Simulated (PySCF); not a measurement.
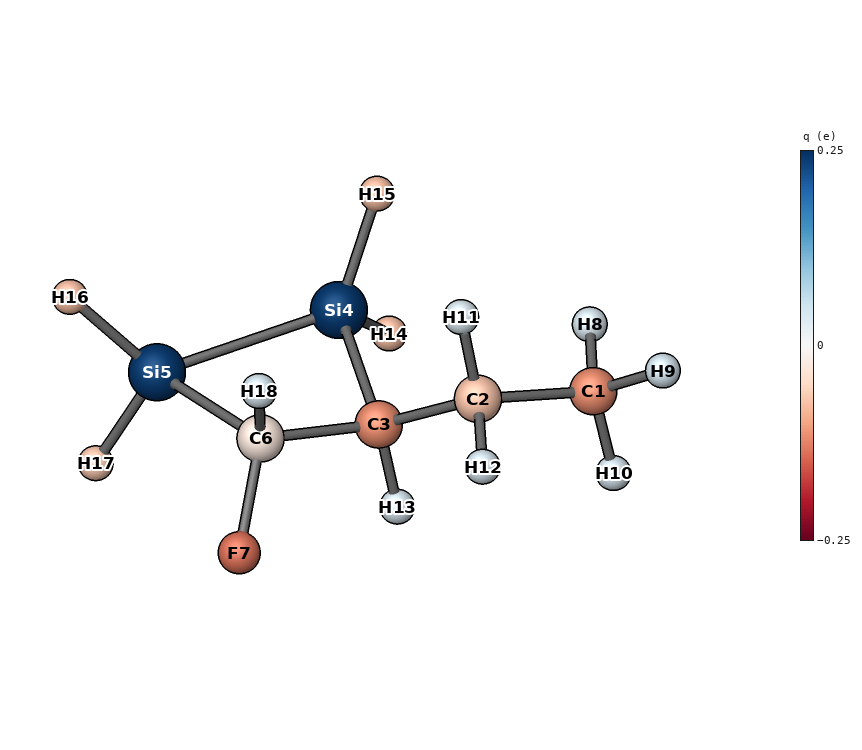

Atoms are coloured by their Hirshfeld charges. The computed structure is the end point of a GFN2-xTB optimisation. No frequency run is at hand to confirm it as a minimum. Method: PBE0/pcSseg-1, gas phase (PySCF 2.14.0).

**Which atom carries the highest charge (most positive or least negative)?**

Si4, Si5 (0.24 e).

**And the lowest?**

F7 (−0.13 e).

List the Hirshfeld charges.

| atom | value (e) |
| --- | --- |
| C1 | −0.12 |
| C2 | −0.07 |
| C3 | −0.12 |
| Si4 | 0.24 |
| Si5 | 0.24 |
| C6 | −0.03 |
| F7 | −0.13 |
| H8 | 0.04 |
| H9 | 0.04 |
| H10 | 0.04 |
| H11 | 0.03 |
| H12 | 0.04 |
| H13 | 0.04 |
| H14 | −0.07 |
| H15 | −0.07 |
| H16 | −0.07 |
| H17 | −0.07 |
| H18 | 0.04 |

The geometry is semi-empirical. Around Si such bond lengths and angles can be off by a tenth of an ångström or more and by several degrees, and values that hang on the shape move with them.

The PBE0/pcSseg-1 NMR shielding run behind this (18 atoms in its input) took 54 s of wall time on one thread of Arm Neoverse N1, with a peak memory of 0.84 GiB. The host was shared with other jobs.
